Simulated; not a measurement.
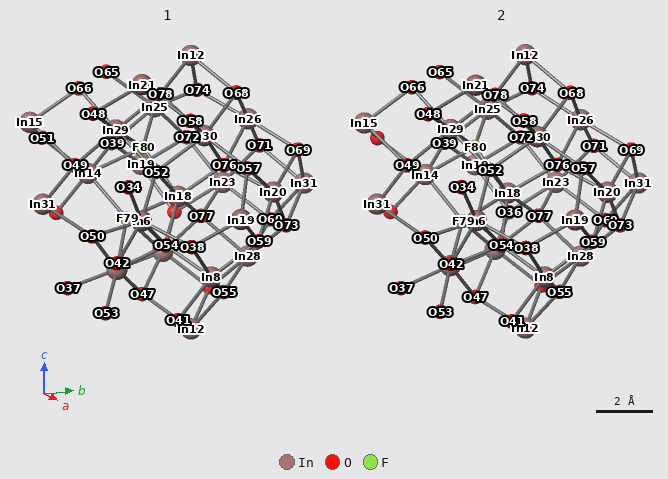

Two geometries of a defect cell of composition In32O46F2 (cell charge +2), drawn at one scale. One is the start of a relaxation, the other its converged end. A ball-and-stick model of the atoms within 5.8 Å of the atom that moves most (axes of the cell of the calculation (origin shifted)), seen slightly off an axis.

All numbers below come from an electronic-structure code, DFT, PBEsol, PAW, plane waves. (plane-wave cutoff 420 eV; k-point mesh 1 × 1 × 1; mesh shifted by (0.25, 0.25, 0.25); no spin polarisation; atoms relaxed in a fixed cell; force threshold 0.03 eV/Å; at most 80 steps)

Which of the two is the end point?

Structure 1 is the relaxed one. The largest move is that of an In atom, 0.21 Å roughly along [1 1 −1]. By element the largest moves are In 0.21 Å, F 0.14 Å, O 0.13 Å. The lattice vectors keep their values. Near-neighbour distances that change, for instance: F–In 2.143 → 2.445 Å, F–In 2.179 → 2.354 Å, F–In 2.229 → 2.381 Å, F–In 2.172 → 2.305 Å. Bond angles that change, for instance: In–O–In 100.3° → 112.1°, In–F–In 100.2° → 110.5°, O–In–F 103.3° → 93.2°. After 4 geometry steps the energy has fallen by 2.233 eV per cell of the calculation. Largest force component: 2.6 eV/Å at the start, 0.028 eV/Å at the end. The run took 4.7 s on 1 × NVIDIA GB200 with 8 threads of Arm Neoverse-V2, peak memory 1.9 GiB.

Limits of the set-up: the cell is charged, on a uniform background, and energies carry no finite-size correction.
